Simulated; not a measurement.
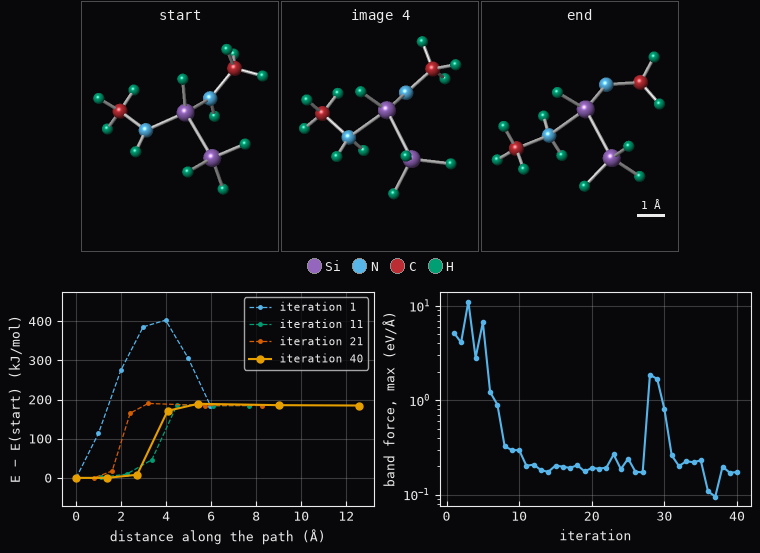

A search for the minimum-energy path of C2H12N2Si2 by the nudged elastic band. Images are numbered from 0 (start) to 6 (end). The plot follows the band through its iterations. The picture is a ball-and-stick view, seen from a free direction.

Method: RKS PBE0-D4/def2-SVP.

The input:
```yaml
crystal:
  periodic: [false, false, false]
  atoms:
    - {symbol: Si, position_ang: [-0.259459, -0.405567, -0.081496]}
    - {symbol: N, position_ang: [0.782297, -0.275804, -1.434158]}
    - {symbol: C, position_ang: [0.752563, 0.811361, -2.389947]}
    - {symbol: N, position_ang: [-0.084063, 1.001341, 0.885933]}
    - {symbol: C, position_ang: [-1.129383, 1.605841, 1.679527]}
    - {symbol: H, position_ang: [0.847163, 1.254754, 1.178143]}
    - {symbol: H, position_ang: [-1.727024, -0.412456, -0.383120]}
    - {symbol: Si, position_ang: [0.310252, -2.439763, 0.956295]}
    - {symbol: H, position_ang: [1.233649, -1.109341, -1.773503]}
    - {symbol: H, position_ang: [0.142173, 0.590183, -3.274396]}
    - {symbol: H, position_ang: [0.334714, 1.698846, -1.910399]}
    - {symbol: H, position_ang: [1.760619, 1.070347, -2.728468]}
    - {symbol: H, position_ang: [-1.131909, 1.274937, 2.725775]}
    - {symbol: H, position_ang: [-2.101535, 1.347169, 1.253811]}
    - {symbol: H, position_ang: [-1.050428, 2.697828, 1.672375]}
    - {symbol: H, position_ang: [-0.644152, -2.737710, 2.061268]}
    - {symbol: H, position_ang: [1.677899, -2.374747, 1.547908]}
    - {symbol: H, position_ang: [0.286825, -3.597219, 0.014355]}
basis:
  gaussian: {orbitals: def2-SVP}
hamiltonian: {xc: pbe0, dispersion: d4}
neb:
  images: 5
  climbing: true
  max_iterations: 40
  initial_path: idpp
  final_atoms:
    - {symbol: Si, position_ang: [-0.796323, 0.018166, 0.009941]}
    - {symbol: N, position_ang: [0.741878, 0.639339, -1.101007]}
    - {symbol: C, position_ang: [0.906723, 0.103891, -2.459371]}
    - {symbol: N, position_ang: [-1.048241, 1.208540, 1.038238]}
    - {symbol: C, position_ang: [-0.903000, 1.471535, 2.428370]}
    - {symbol: H, position_ang: [0.547497, 1.640574, -1.103410]}
    - {symbol: H, position_ang: [-1.686293, -0.094303, -1.189864]}
    - {symbol: Si, position_ang: [-0.028931, -2.145362, 0.599596]}
    - {symbol: H, position_ang: [1.588609, 0.523100, -0.550707]}
    - {symbol: H, position_ang: [1.115141, -0.963396, -2.395733]}
    - {symbol: H, position_ang: [-0.027557, 0.240839, -3.002025]}
    - {symbol: H, position_ang: [1.716699, 0.600483, -2.995132]}
    - {symbol: H, position_ang: [-0.460096, 0.646387, 3.011207]}
    - {symbol: H, position_ang: [-1.868929, 1.700222, 2.901378]}
    - {symbol: H, position_ang: [-0.267240, 2.351212, 2.610159]}
    - {symbol: H, position_ang: [-1.158509, -3.055628, 0.932822]}
    - {symbol: H, position_ang: [0.887175, -2.091316, 1.774678]}
    - {symbol: H, position_ang: [0.741595, -2.794287, -0.509240]}
```

Launched with:
```bash
dft run in.yaml --threads 2 --pin off --events-out ev --progress --plain --max-ram 32768MiB --backend cpu
```

Question: Did the band converge, and can the barrier be trusted?

Answer: The result isn't final. The band hadn't converged when the run stopped after 40 iterations. The largest component of the band force went from 5.2 to 0.17 eV/Å. The barrier read from it is provisional, though the highest image hardly moved in the last two iterations. The largest force component is 0.35 eV/Å at the start and 0.53 eV/Å at the end; unless such forces sit on atoms held in place, that end is no minimum, and the barrier measured from it can be far off. The first iteration put the highest image at 402.7 kJ/mol. Forward barrier 189.1 kJ/mol, backward barrier 4.4 kJ/mol, with image 4 at the top; the reaction energy is +184.7 kJ/mol.

The run took roughly 30 core-minutes on a shared host.

Hardware used: 2 threads of AMD EPYC 7R13. The machine was shared with other jobs. The program was a development build.
